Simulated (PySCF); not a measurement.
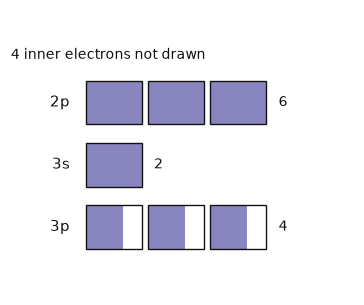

The outer shells of the nominal configuration: a box for each of the 2l + 1 orbitals, shaded by the share of the shell that is filled, with the electron count at the right.

## Atomic calculation, with input and output: Cl⁺

- system: Cl⁺, configuration 1s2 2s2 2p6 3s2 3p4, multiplicity 3.
- method: unrestricted HF, def2-SVP, spin-free X2C-1e, Gaussian nucleus (PySCF)

## What the run reported

```
      quantity                                                             value
       outcome                                                         converged
  total energy                                               −460.135150 hartree
          ⟨S²⟩                                                             2.006
          ⟨L²⟩                                                              2.02
SCF iterations                                                                 6
      hardware  1 thread of Intel Xeon, 108 GiB of memory available, shared host
```

## What is odd here

The input is odd on purpose: basis contracted for another Hamiltonian. The program ran to the end. Its numbers are those of this setting; this run alone doesn't show how far the oddity moves them.

## Input file
```python
from pyscf import gto, scf, dft, mp, cc
import basis_set_exchange as bse
mol = gto.M(atom="Cl 0 0 0", charge=1, spin=2, symmetry="D2h",
            basis=gto.basis.parse(bse.get_basis("def2-SVP", elements=["Cl"], fmt="nwchem", header=False)),
            nucmod="G")
mf = scf.UHF(mol).sfx2c1e()
mf.irrep_nelec = {'Ag': (3, 3), 'B1u': (2, 1), 'B2u': (2, 2), 'B3u': (2, 1)}
mf.kernel()
```

The script is an equivalent of what the driver set up; the driver started from orbitals of its own, so the log can be shorter than this script's would be, and it computed the properties (radii, ⟨L²⟩, response) afterwards. It held the occupations shell by shell, which the script's counts by irreducible representation don't always enforce.

Launched within a batch (the task file carries these settings):
```bash
OMP_NUM_THREADS=1 python <driver script> TASK.json OUT
```

## The program's output (extracts)
```
damping factor = 0
level_shift factor = 0
DIIS = <class 'pyscf.scf.diis.CDIIS'>
diis_start_cycle = 1
diis_space = 10
diis_damp = 0
SCF conv_tol = 1e-09
SCF conv_tol_grad = None
number electrons alpha = 9  beta = 7
cycle= 1 E= -460.134730929222  delta_E= -0.00376  |g|= 0.0241  |ddm|= 0.056
cycle= 2 E= -460.13510445232  delta_E= -0.000374  |g|= 0.00782  |ddm|= 0.018
cycle= 3 E= -460.135149602909  delta_E= -4.52e-05  |g|= 0.000513  |ddm|= 0.00895
cycle= 4 E= -460.135149865229  delta_E= -2.62e-07  |g|= 5.51e-05  |ddm|= 0.00111
cycle= 5 E= -460.135149868058  delta_E= -2.83e-09  |g|= 1.39e-05  |ddm|= 0.000146
cycle= 6 E= -460.135149868244  delta_E= -1.86e-10  |g|= 9.15e-07  |ddm|= 4.71e-05
converged SCF energy = -460.135149868244  <S^2> = 2.006233  2S+1 = 3.0041525
```

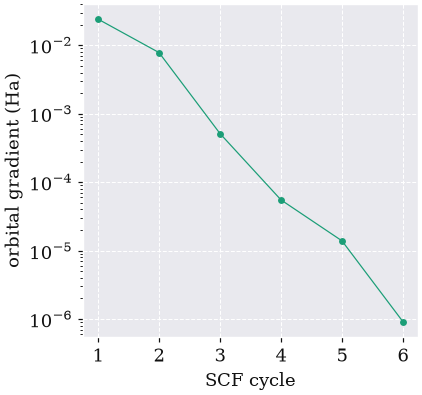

Convergence: orbital gradient against the SCF cycle. The residual falls at every step. It goes from 0.024 to 9.2×10⁻⁷ in 6 steps.

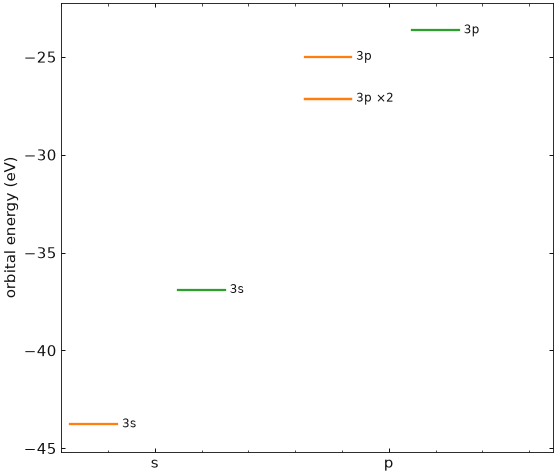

Orbital energies of the mean field, from the top down to −43.8 eV, by angular momentum, α spin at the left of each column and β at the right; ×n counts the orbitals under one label. The highest filled orbital is 3p β at −23.6 eV, the lowest empty one p β at −10.9 eV.

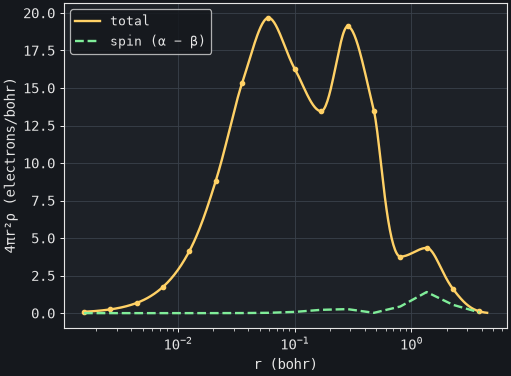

Spherically averaged radial density 4πr²ρ of the mean field and its spin part; markers are the stored points, which are sparse, and the line is a monotone interpolation between them. The largest stored value is 19.7 electrons/bohr at r = 0.060 bohr. Root-mean-square radii of the shells: 1s 0.106, 2p 0.451, 2s 0.480, 3s 1.62, 3p 1.88 bohr.

Time and hardware: the PySCF run behind this needed 0.03 s (wall time) on one thread of Intel Xeon 6975P-C. The machine was shared with other jobs. Work shared with other runs, such as the integrals, isn't counted.
